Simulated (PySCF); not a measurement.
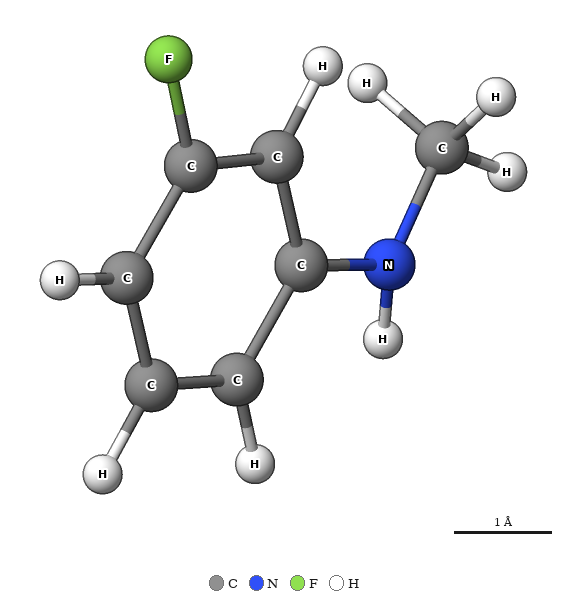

*The structure (ball-and-stick view, seen at a tilt).*

# C7H8FN: NMR shielding calculation

The run: NMR shielding calculation of C7H8FN, SMILES CNc1cccc(F)c1. Method and program: GIAO PBE0/pcSseg-1 NMR shielding, non-relativistic, gas phase (PySCF 2.14.0).

The geometry comes from this level: GFN2-xTB, NEB image 0 of 0 to 8. It belongs to a series of runs on one base structure; here: NEB image 0 of 0 to 8. Figures and captions count atoms from 1; the log counts them from 0 in places.

### The input
```
{"job": {"kind": "nmr", "xc": "PBE0", "basis": "pcSseg-1", "pop": false}, "charge": 0, "multiplicity": 1}
C     -2.573700     0.648600    -0.055400
N     -1.600300    -0.338500    -0.449600
C     -0.276400    -0.253600    -0.103200
C      0.559800    -1.360200    -0.302000
C      1.905800    -1.295200    -0.013100
C      2.471200    -0.130300     0.482800
C      1.638200     0.954400     0.673400
F      2.160500     2.105800     1.158000
C      0.286300     0.921900     0.398100
H     -2.632100     0.771000     1.033100
H     -2.322900     1.612700    -0.500200
H     -3.550700     0.346800    -0.426000
H     -1.949200    -1.276400    -0.568600
H      0.133200    -2.274800    -0.688100
H      2.528500    -2.162700    -0.172300
H      3.520000    -0.060800     0.718700
H     -0.305200     1.803400     0.577800
```

The first line tells a small driver script what to run in PySCF; the rest is the geometry in Å.

Machine: 1 CPU thread, shared host.

Launched with:
```bash
OMP_NUM_THREADS=1 python <driver script> task.json out
```

### The program's output
```
coarse grid: 14712 points
cycle   1  E = -425.5021720663  dE =  1.593e+00  |g| = 5.379e-01  |ddm| = 3.993e+00
cycle   2  E = -425.4860723379  dE =  1.610e-02  |g| = 6.415e-01  |ddm| = 1.057e+00
cycle   3  E = -425.5627489181  dE = -7.668e-02  |g| = 8.858e-02  |ddm| = 5.405e-01
cycle   4  E = -425.5643338378  dE = -1.585e-03  |g| = 3.885e-02  |ddm| = 1.193e-01
cycle   5  E = -425.5647097604  dE = -3.759e-04  |g| = 9.970e-03  |ddm| = 4.371e-02
cycle   6  E = -425.5647321359  dE = -2.238e-05  |g| = 3.119e-03  |ddm| = 1.165e-02
cycle   7  E = -425.5647344663  dE = -2.330e-06  |g| = 6.509e-04  |ddm| = 3.554e-03
final grid: 144032 points
cycle   8  E = -425.6214036113  dE = -4.780e-05  |g| = 8.837e-03  |ddm| = 5.640e-02
cycle   9  E = -425.6213966365  dE =  6.975e-06  |g| = 1.098e-02  |ddm| = 1.889e-02
cycle  10  E = -425.6214222289  dE = -2.559e-05  |g| = 1.536e-03  |ddm| = 1.084e-02
cycle  11  E = -425.6214226372  dE = -4.083e-07  |g| = 2.518e-04  |ddm| = 1.654e-03
cycle  12  E = -425.6214226460  dE = -8.794e-09  |g| = 1.549e-04  |ddm| = 3.460e-04
cycle  13  E = -425.6214226519  dE = -5.929e-09  |g| = 3.410e-05  |ddm| = 1.795e-04
cycle  14  E = -425.6214226522  dE = -2.932e-10  |g| = 6.612e-06  |ddm| = 3.893e-05
```

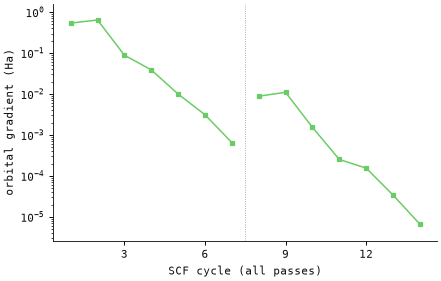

*Convergence of the self-consistent field: orbital gradient against the SCF cycle. The dotted line marks the change from a coarse to the final integration grid.*

The first 7 cycles use a coarse grid, the final grid takes over at cycle 8, and the field converges after 14 cycles in all.

```
converged SCF energy = -425.6214226522

GIAO shielding tensors (ppm)
atom      isotropic    diamagn.    paramagn.     s11        s22        s33       span
  0 C      155.339     244.409     -89.070    131.647    150.694    183.676     52.030
  1 N      190.019     325.600    -135.581    149.666    171.064    249.326     99.660
  2 C       31.773     254.894    -223.121    -47.422     -2.504    145.245    192.668
  3 C       73.602     254.727    -181.125    -12.050     71.601    161.255    173.304
  4 C       51.113     254.812    -203.699    -57.855     36.236    174.957    232.811
  5 C       78.864     257.319    -178.455      0.142     68.342    168.109    167.966
  6 C       11.940     251.566    -239.626    -76.261     31.646     80.436    156.697
  7 F      286.355     478.112    -191.757    205.183    304.542    349.340    144.157
  8 C       87.437     256.346    -168.910     17.357     74.553    170.401    153.043
  9 H       28.957      28.868       0.089     25.058     26.336     35.477     10.419
 10 H       28.691      29.217      -0.527     24.786     26.423     34.863     10.077
 11 H       28.727      27.291       1.436     23.913     27.133     35.135     11.222
 12 H       28.425      35.397      -6.973     18.656     29.935     36.684     18.028
 13 H       25.351      33.070      -7.719     21.387     25.529     29.136      7.749
 14 H       24.384      30.049      -5.665     21.200     25.223     26.730      5.531
 15 H       25.140      29.322      -4.182     21.744     26.267     27.410      5.666
 16 H       25.445      32.847      -7.402     20.877     24.973     30.485      9.608
```

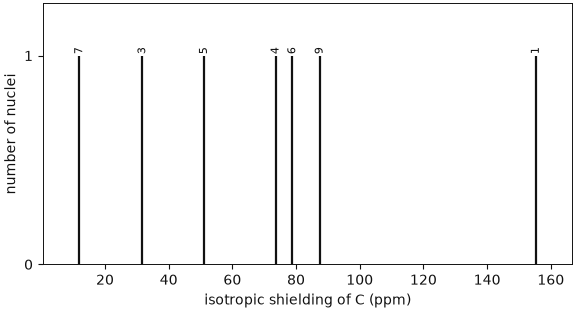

*Isotropic shieldings of the carbon nuclei in this fixed geometry, labelled by atom number; shielding grows to the right, so chemical shift grows to the left.*

The least shielded is C7 (11.9 ppm), the most shielded C1 (155.3 ppm).

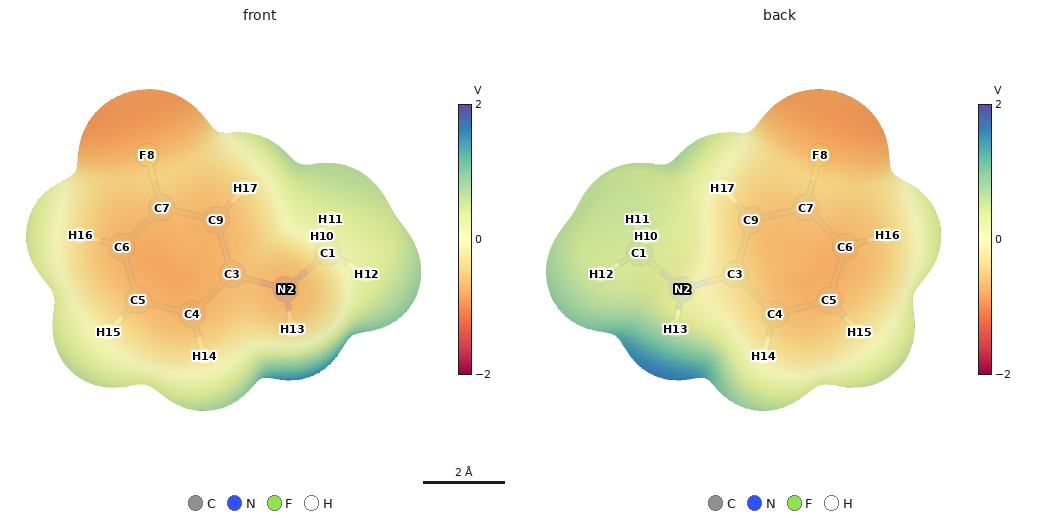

*The molecular electrostatic potential painted on the density surface at 0.001 e/bohr³, seen at a tilt and from behind; the colour scale runs from red (negative) to blue (positive).*

Its dipole moment is 3.26 D.

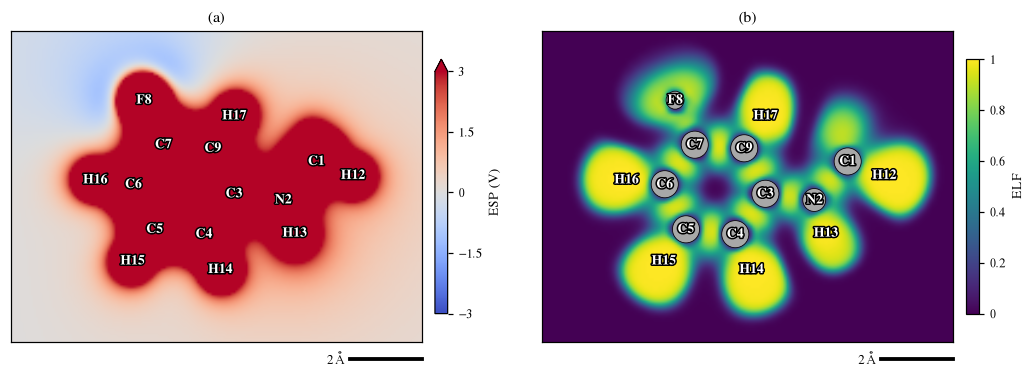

*(a) molecular electrostatic potential; (b) ELF on the plane of atoms C4, C5 and C6. Grey discs, where drawn, cover atomic cores.*

C–F (1.35 Å): the ELF peaks at about 0.85 between the atoms (a shared but strongly polarised pair). C–N (1.37 Å): the ELF peaks at about 0.90 between the atoms, which marks a shared electron pair. C–C (1.38 Å): the ELF peaks at about 0.95 between the atoms, which marks a shared electron pair. C–N (1.44 Å): the ELF peaks at about 0.95 between the atoms, as expected for localised, shared-pair bonding.

### Key numbers

- outcome: converged
- total energy: −425.621423 hartree
- HOMO: −5.89 eV
- LUMO: 0.00 eV
- dipole moment: 3.26 D
- isotropic shielding, C: 11.9 to 155.3 ppm
- isotropic shielding, N: 190.0 ppm
- isotropic shielding, F: 286.4 ppm
- isotropic shielding, H: 24.4 to 29.0 ppm
- wall time: 32 s
- peak memory: 0.93 GiB

Hardware: one thread of Arm Neoverse V1. The machine was shared with other jobs.
